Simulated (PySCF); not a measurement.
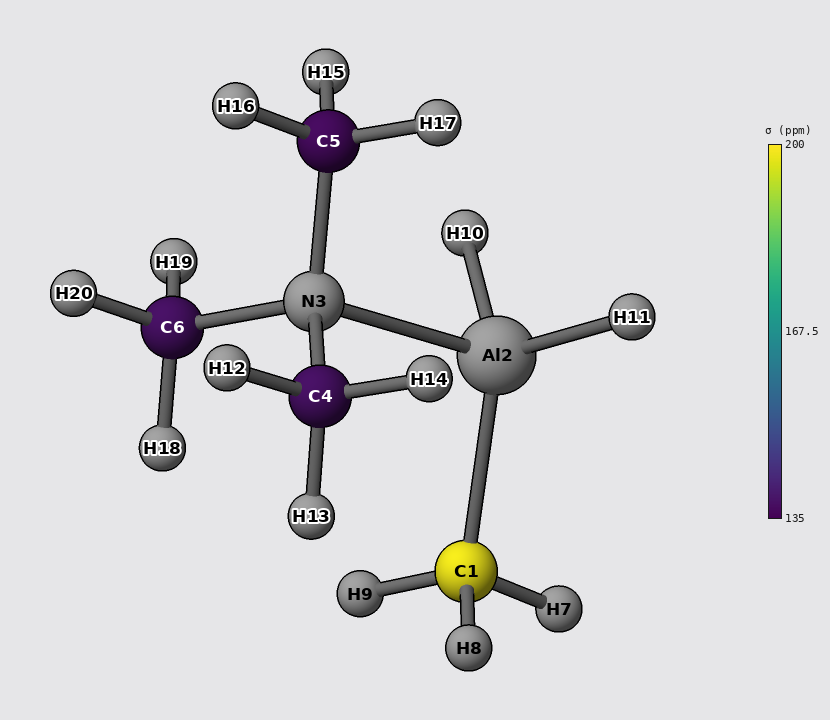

Atoms are coloured by their isotropic NMR shieldings (C only, the others grey). The geometry was computed by an optimisation with PBE0-D3(BJ)/def2-SVP. No frequency run is at hand to confirm it as a minimum. Properties computed with GIAO PBE0/pcSseg-1 NMR shielding, non-relativistic, IEF-PCM tetrahydrofuran (PySCF 2.14.0).

List the isotropic NMR shieldings of the C atoms.

```
atom  σ (ppm)
  C1    198.5
  C4    138.0
  C5    136.9
  C6    138.0
```

Cost: the PBE0/pcSseg-1 NMR shielding run behind this (20 atoms in its input) needed 33 s on one thread of Intel Xeon Platinum 8488C, with a peak memory of 0.93 GiB. The host was shared with other jobs.
